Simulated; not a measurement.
# Geometry relaxation of C₂H₄Al

The run: geometry relaxation of C₂H₄Al, multiplicity 2. Method and program: r2SCAN/def2-SVP, UKS.

Figures and captions count atoms from 1; the log counts them from 0 in places.

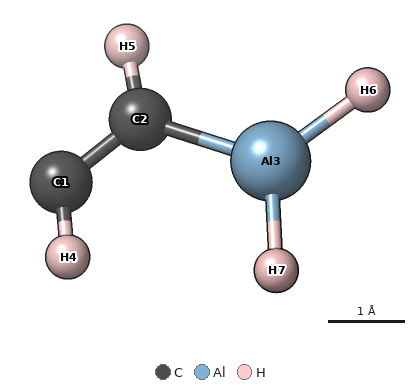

The input geometry (ball-and-stick view, seen at an oblique angle; atoms are numbered from 1 in the order of the input). Sticks mark near contacts. Bond lengths as drawn: Al–C 1.94 Å, Al–H 1.59 Å, C–C 1.34 Å and C–H 1.09 Å.

## The input
```yaml
crystal:
  periodic: [false, false, false]
  atoms:
    - {symbol: C, position_ang: [-1.029900, 0.829200, -0.357000]}
    - {symbol: C, position_ang: [0.199000, 0.651000, 0.138100]}
    - {symbol: Al, position_ang: [0.930800, -1.139300, 0.262000]}
    - {symbol: H, position_ang: [-1.636900, -0.008600, -0.695500]}
    - {symbol: H, position_ang: [0.735600, 1.546100, 0.452700]}
    - {symbol: H, position_ang: [2.384000, -1.417900, 0.837700]}
    - {symbol: H, position_ang: [0.004400, -2.327000, -0.241900]}
basis:
  gaussian: {orbitals: def2-SVP}
total_charge: 0
magnetization: {spin_polarized: true, initial_magnetization: 1}
hamiltonian: {xc: {name: r2SCAN}}
relax: {}
```

Launched with:
```bash
dft run molecule.yaml --threads 1 --pin off --max-ram 3480MiB --events-out events.jsonl --progress --plain --runs-dir runs
```

## Log
```
The last accepted step is kept in runs//last_step.txt (removed where the run ends without a failure and the disk answers)
Functional definition: r2SCAN
  name "r2SCAN"
  parameter k0 = 0.174
  parameter k1 = 0.065
  parameter a1 = 4.9479
  exchange = r2scan_x(k0 = k0, k1 = k1, a1 = a1)
  correlation = r2scan_c
741 factors; their error is unknown
mean field evaluation 1: about -8721.9763 eV, gradient 2.9e1 eV
mean field evaluation 2: about -8714.4310 eV, gradient 4.4e1 eV
mean field evaluation 4: about -8726.7122 eV, gradient 7.0e0 eV
mean field evaluation 8: about -8726.9899 eV, gradient 1.1e-1 eV
mean field evaluation 16: about -8726.9534 eV, gradient 1.0e-3 eV
mean field -8726.95341844 eV, -320.7096227862 hartree, gradient 7.0e-5 eV, S^2 0.765379; 0 other end points of the search recorded, 0 dependent functions left out
the calculation of the forces begins
reference -8726.95343076 eV, -320.7096232390 hartree; 15, 14 occupied and 51, 52 virtual orbitals, 741 factors
relax step   1: F+E_penalty+E_count = -8726.95341844 eV  Δ(F+E_penalty+E_count) = +0.000e0 eV  max|allowed force component| = 1.189e0 eV/Å  Δτ_max = 0.0000 Å  (34 SCF iters, accepted)
these checks for a lower state are left out or cut short: starts, cluster_reference, orbital_swaps, neighbouring_geometries, increment
741 factors; their error is unknown
mean field -8727.03720345 eV, -320.7127018284 hartree, gradient 2.6e-5 eV, S^2 0.764025; 0 other end points of the search recorded, 0 dependent functions left out
the calculation of the forces begins
reference -8727.03721582 eV, -320.7127022832 hartree; 15, 14 occupied and 51, 52 virtual orbitals, 741 factors
relax step   2: F+E_penalty+E_count = -8727.03720345 eV  Δ(F+E_penalty+E_count) = -8.379e-2 eV  max|allowed force component| = 7.620e-1 eV/Å  Δτ_max = 0.0683 Å  (39 SCF iters, accepted)
these checks for a lower state are left out or cut short: starts, cluster_reference, orbital_swaps, neighbouring_geometries, increment
741 factors; their error is unknown
mean field evaluation 32: about -8727.0657 eV, gradient 2.2e-5 eV
mean field -8727.06573037 eV, -320.7137501734 hartree, gradient 2.2e-5 eV, S^2 0.762834; 0 other end points of the search recorded, 0 dependent functions left out
the calculation of the forces begins
reference -8727.06574281 eV, -320.7137506307 hartree; 15, 14 occupied and 51, 52 virtual orbitals, 741 factors
relax step   3: F+E_penalty+E_count = -8727.06573037 eV  Δ(F+E_penalty+E_count) = -2.853e-2 eV  max|allowed force component| = 1.946e-1 eV/Å  Δτ_max = 0.0707 Å  (38 SCF iters, accepted)
these checks for a lower state are left out or cut short: starts, cluster_reference, orbital_swaps, neighbouring_geometries, increment
741 factors; their error is unknown
mean field -8727.06683369 eV, -320.7137907198 hartree, gradient 2.4e-5 eV, S^2 0.762887; 0 other end points of the search recorded, 0 dependent functions left out
the calculation of the forces begins
reference -8727.06684614 eV, -320.7137911771 hartree; 15, 14 occupied and 51, 52 virtual orbitals, 741 factors
relax step   4: F+E_penalty+E_count = -8727.06683369 eV  Δ(F+E_penalty+E_count) = -1.103e-3 eV  max|allowed force component| = 3.452e-2 eV/Å  Δτ_max = 0.0132 Å  (38 SCF iters, accepted)
these checks for a lower state are left out or cut short: starts, cluster_reference, orbital_swaps, neighbouring_geometries, increment
741 factors; their error is unknown
mean field -8727.06694575 eV, -320.7137948380 hartree, gradient 2.5e-5 eV, S^2 0.762844; 0 other end points of the search recorded, 0 dependent functions left out
the calculation of the forces begins
reference -8727.06695820 eV, -320.7137952953 hartree; 15, 14 occupied and 51, 52 virtual orbitals, 741 factors
relax step   5: F+E_penalty+E_count = -8727.06694575 eV  Δ(F+E_penalty+E_count) = -1.121e-4 eV  max|allowed force component| = 1.793e-2 eV/Å  Δτ_max = 0.0062 Å  (32 SCF iters, accepted)
these checks for a lower state are left out or cut short: starts, cluster_reference, orbital_swaps, neighbouring_geometries, increment
741 factors; their error is unknown
mean field -8727.06701500 eV, -320.7137973827 hartree, gradient 9.6e-6 eV, S^2 0.762835; 0 other end points of the search recorded, 0 dependent functions left out
the calculation of the forces begins
reference -8727.06702744 eV, -320.7137978401 hartree; 15, 14 occupied and 51, 52 virtual orbitals, 741 factors
relax step   6: F+E_penalty+E_count = -8727.06701500 eV  Δ(F+E_penalty+E_count) = -6.925e-5 eV  max|allowed force component| = 8.154e-3 eV/Å  Δτ_max = 0.0038 Å  (30 SCF iters, accepted)
741 factors; their error is unknown
mean field evaluation 64: about -8727.0668 eV, gradient 1.2e-1 eV
```

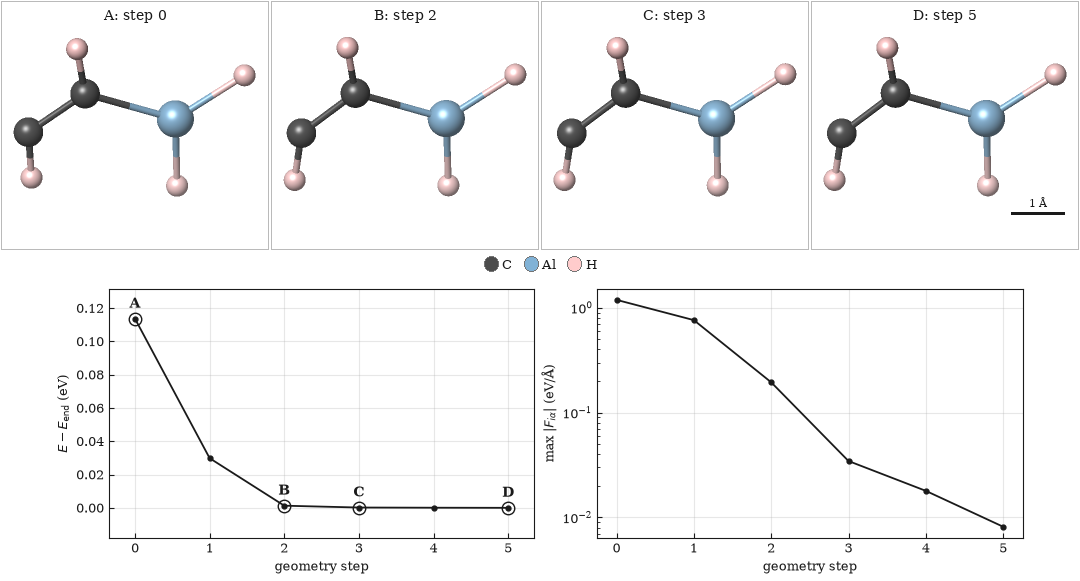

Frames of the relaxation (ball-and-stick view, seen at a tilt) above the curves, on which the letters mark them (the first geometry is step 0 here and step 1 in the log).

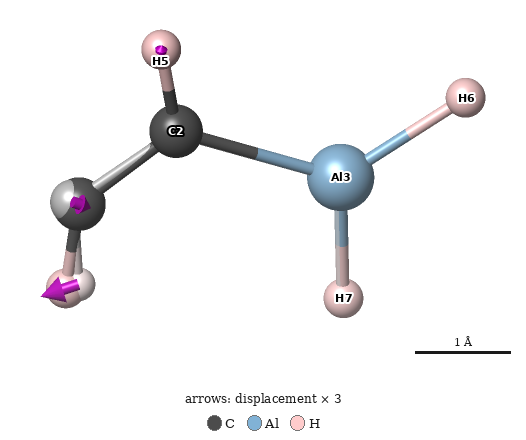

Start (faint) and end (solid) with the displacements as pink arrows, magnified 3 times (ball-and-stick view, seen at a tilt). The two geometries are laid on each other by the best rigid fit. Over 5 geometry steps the energy falls by 0.114 eV. Largest force component: 1.2 eV/Å at the start, 0.0082 eV/Å at the end. H4 moves most after the best rigid fit: 0.14 Å. Largest moves by element: H 0.14 Å, C 0.07 Å, Al 0.02 Å. Distances before and after: C2–Al3 1.938 → 1.954 Å, C1–C2 1.337 → 1.321 Å, C1–H4 1.089 → 1.096 Å. Among the angles that change: C2–C1–H4 121.7° → 135.4°, C1–C2–Al3 119.6° → 116.3°, C1–C2–H5 116.7° → 119.8°. (Atoms are counted from 1 in the order of the input.)

```
mean field -8727.06701500 eV, -320.7137973827 hartree, gradient 9.6e-6 eV, S^2 0.762835; 1 other end points of the search recorded, 0 dependent functions left out
the calculation of the forces begins
reference -8727.06702744 eV, -320.7137978401 hartree; 15, 14 occupied and 51, 52 virtual orbitals, 741 factors
Total energy: -8727.06702744 eV, -320.7137978401 hartree
Atom 0 at    -1.004984     0.758995    -0.353854 Å, force    -0.007500    -0.000087    -0.000901 eV/Å
Atom 1 at     0.213981     0.656043     0.144050 Å, force     0.008154    -0.000931     0.005951 eV/Å
Atom 2 at     0.949938    -1.150052     0.268628 Å, force     0.001012    -0.000588     0.001336 eV/Å
Atom 3 at    -1.753900     0.056738    -0.736588 Å, force    -0.000425    -0.000740    -0.002281 eV/Å
Atom 4 at     0.754406     1.564331     0.462349 Å, force     0.000175    -0.000864    -0.002801 eV/Å
Atom 5 at     2.406905    -1.417889     0.848166 Å, force     0.001016     0.001231     0.000261 eV/Å
Atom 6 at     0.020653    -2.334666    -0.236650 Å, force    -0.002432     0.001981    -0.001566 eV/Å
Dipole moment:    -0.001335    -0.027458    -0.003305 e Å
```

## Trajectory as extended XYZ (Å, eV, eV/Å), 6 frames, from step=1 to step=6
```
7
Properties=species:S:1:pos:R:3:forces:R:3 step=1 energy=-8726.95342
C    -1.0299    0.8292   -0.3570    1.1895  -1.0106   0.3938
C     0.1990    0.6510    0.1381   -0.7454   0.7662  -0.2339
Al    0.9308   -1.1393    0.2620   -0.0185  -0.2233  -0.0291
H    -1.6369   -0.0086   -0.6955   -0.8586   0.0878  -0.3490
H     0.7356    1.5461    0.4527    0.4268   0.3277   0.2113
H     2.3840   -1.4179    0.8377    0.0202   0.0462   0.0129
H     0.0044   -2.3270   -0.2419   -0.0138   0.0060  -0.0059
7
Properties=species:S:1:pos:R:3:forces:R:3 step=2 energy=-8727.03720
C    -1.0154    0.7985   -0.3543    0.4674  -0.7620   0.1194
C     0.2101    0.6511    0.1427   -0.4152   0.4998  -0.1227
Al    0.9354   -1.1487    0.2632    0.0007  -0.0873  -0.0087
H    -1.6979    0.0120   -0.7183   -0.1865   0.3247  -0.0457
H     0.7579    1.5515    0.4623    0.1142   0.0405   0.0512
H     2.3931   -1.3993    0.8436    0.0078  -0.0155   0.0019
H     0.0038   -2.3317   -0.2432    0.0115  -0.0002   0.0047
7
Properties=species:S:1:pos:R:3:forces:R:3 step=3 energy=-8727.06573
C    -1.0067    0.7676   -0.3527   -0.1752  -0.1946  -0.0972
C     0.2114    0.6569    0.1441    0.0734   0.0667   0.0350
Al    0.9466   -1.1481    0.2679    0.0189  -0.0325   0.0049
H    -1.7525    0.0526   -0.7374    0.1189   0.1633   0.0699
H     0.7586    1.5622    0.4628   -0.0199  -0.0234  -0.0078
H     2.4034   -1.4178    0.8465    0.0050   0.0142   0.0035
H     0.0262   -2.3399   -0.2350   -0.0211   0.0063  -0.0083
7
Properties=species:S:1:pos:R:3:forces:R:3 step=4 energy=-8727.06683
C    -1.0046    0.7585   -0.3550    0.0212  -0.0150   0.0172
C     0.2150    0.6538    0.1432   -0.0345   0.0050  -0.0044
Al    0.9504   -1.1523    0.2687   -0.0084   0.0169  -0.0033
H    -1.7556    0.0562   -0.7360    0.0231   0.0165   0.0025
H     0.7573    1.5604    0.4641   -0.0101  -0.0021  -0.0138
H     2.4086   -1.4106    0.8498   -0.0052  -0.0157  -0.0033
H     0.0159   -2.3325   -0.2386    0.0139  -0.0056   0.0051
7
Properties=species:S:1:pos:R:3:forces:R:3 step=5 energy=-8727.06695
C    -1.0057    0.7585   -0.3521    0.0132   0.0101  -0.0051
C     0.2127    0.6553    0.1476    0.0068  -0.0019  -0.0179
Al    0.9497   -1.1507    0.2692   -0.0029   0.0040   0.0052
H    -1.7535    0.0573   -0.7383   -0.0101  -0.0089   0.0071
H     0.7563    1.5641    0.4592   -0.0085  -0.0028   0.0124
H     2.4072   -1.4165    0.8485    0.0006  -0.0022  -0.0016
H     0.0203   -2.3345   -0.2379    0.0008   0.0017   0.0000
7
Properties=species:S:1:pos:R:3:forces:R:3 step=6 energy=-8727.06702
C    -1.0050    0.7590   -0.3539   -0.0075  -0.0001  -0.0009
C     0.2140    0.6560    0.1441    0.0082  -0.0009   0.0060
Al    0.9499   -1.1501    0.2686    0.0010  -0.0006   0.0013
H    -1.7539    0.0567   -0.7366   -0.0004  -0.0007  -0.0023
H     0.7544    1.5643    0.4623    0.0002  -0.0009  -0.0028
H     2.4069   -1.4179    0.8482    0.0010   0.0012   0.0003
H     0.0207   -2.3347   -0.2366   -0.0024   0.0020  -0.0016
```

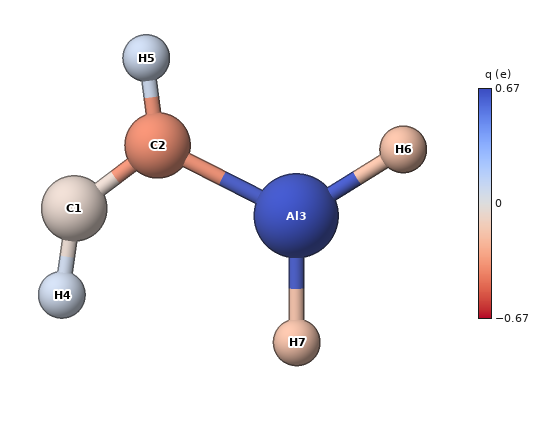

Mulliken charges, as the colour of each atom (ball-and-stick view, seen at a tilt; atoms are numbered from 1 in the order of the input). By element: C −0.38 to −0.06, Al +0.64 and H −0.19 to +0.09 e.

## Results in brief

| quantity | value |
| --- | --- |
| outcome | converged |
| total energy | −320.713798 hartree |
| basis functions | 66 |
| largest force | 0.010 eV/Å |
| ⟨S²⟩ | 0.763 |
| SCF solution under orbital rotations | stable |
| dipole moment | 0.13 D |
| hardware | 1 thread of Intel Xeon @ 2.60GHz (Ice Lake), 24 GiB of memory available, shared host |
| wall time | 24 s |
| peak memory | 0.17 GiB |
